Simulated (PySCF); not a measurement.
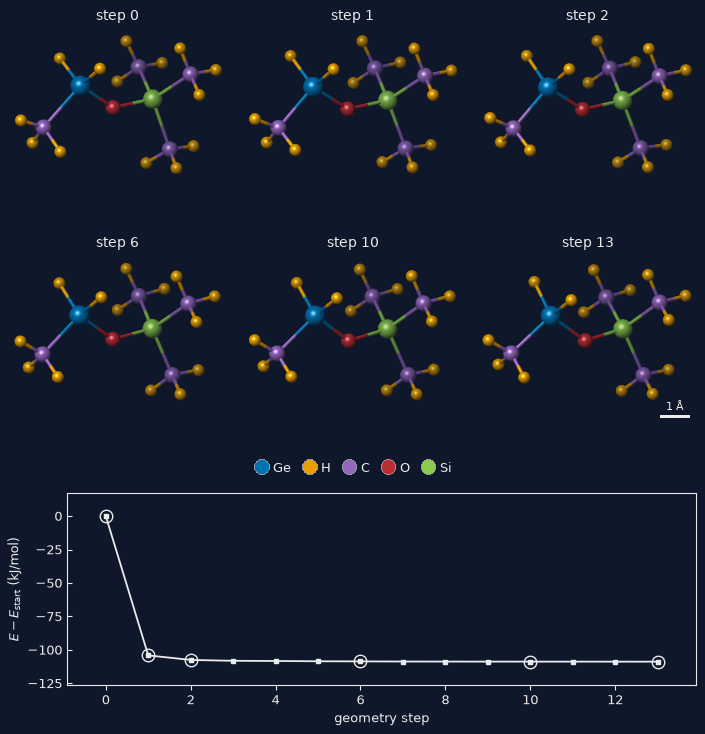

Frames of a relaxation of C4H14GeOSi, marked on the history of the run. A ball-and-stick model, seen at a tilt.

The start comes from GFN2-xTB. Its atoms were then displaced at random by about 0.03 Å.

The calculation used PBE0-D3(BJ)/def2-SVP geometry optimisation, gas phase in PySCF 2.14.0, density-fitted response routines. 

**Describe the path.**

An H atom moves most after the best rigid fit: 0.26 Å. Largest moves by element: H 0.26 Å, O 0.24 Å, Ge 0.15 Å, C 0.15 Å, Si 0.10 Å. Among the contacts that change: Ge–H 1.416 → 1.546 Å, Ge–O 1.669 → 1.776 Å, C–H 1.192 → 1.099 Å, C–H 1.026 → 1.102 Å. Among the angles between lasting bonds that change: Ge–C–H 118.6° → 110.8°, H–C–H 114.4° → 107.6°, H–C–H 102.7° → 108.9°. The energy falls by 108.8 kJ/mol in 13 geometry steps. Cost: 2.6 min on 2 threads of Intel(R) Xeon(R) CPU @ 2.60GHz (shared host). From step 0 to 1: an H atom moves most (0.17 Å), energy −104.1 kJ/mol. From step 1 to 2: an H atom moves most (0.04 Å), energy −3.38 kJ/mol. From step 2 to 6: H atoms move most (0.13 Å), energy −1.09 kJ/mol. From step 6 to 10: an H atom moves most (0.09 Å), energy −0.17 kJ/mol. From step 10 to 13: an H atom moves most (0.12 Å), energy −0.04 kJ/mol.

| step | E − E(0), kJ/mol |
| --- | --- |
| 0 | 0.00 |
| 1 | -104.14 |
| 2 | -107.52 |
| 3 | -108.18 |
| 4 | -108.30 |
| 5 | -108.52 |
| 6 | -108.61 |
| 7 | -108.71 |
| 8 | -108.75 |
| 9 | -108.77 |
| 10 | -108.78 |
| 11 | -108.79 |
| 12 | -108.81 |
| 13 | -108.82 |
